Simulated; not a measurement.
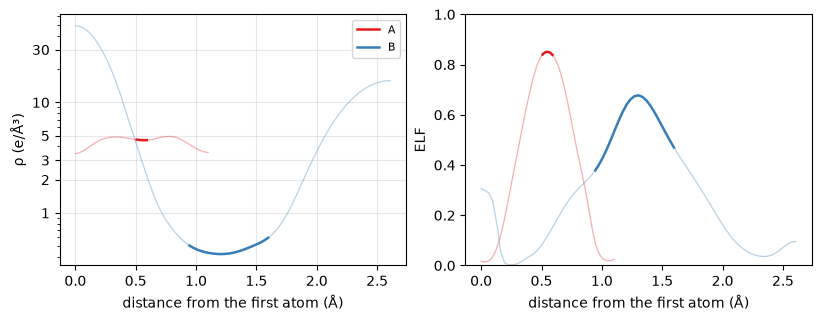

The picture shows: GaSbN₂ (slab). Valence charge density (pseudo) and electron localisation function along straight lines between neighbouring atoms. Thin, pale parts lie inside the atomic spheres.

A point of a scan over the structure, not its minimum; not relaxed (largest force 0.3 eV/Å); PAW files of the earlier set (soft_1).

Level of theory: DFT PBE+D3(BJ), scalar-relativistic, plane waves, PAW.

In a PAW calculation such maps are meaningful between the atoms, not at the nuclei.

Question: Which curve belongs to which contact (Ga–Sb and N–N)? The first atom named is at distance zero.

Answer: Curve A: N–N (1.10 Å): the density is about 4.6 e/Å³ at the midpoint; the ELF peaks at about 0.85 between the atoms (inside overlapping PAW spheres, so only a guide); a short, multiple covalent bond. Curve B: Ga–Sb (2.61 Å): ρ at the midpoint is about 0.44 e/Å³; the ELF peaks at about 0.70 between the atoms.

Timing: the PBE+D3(BJ) single point behind this (4 atoms in its input) took 34 s of wall time on one thread of Arm Neoverse N1, with a peak memory of 0.47 GiB. The host was shared, so the time is rough. The program was a development build.
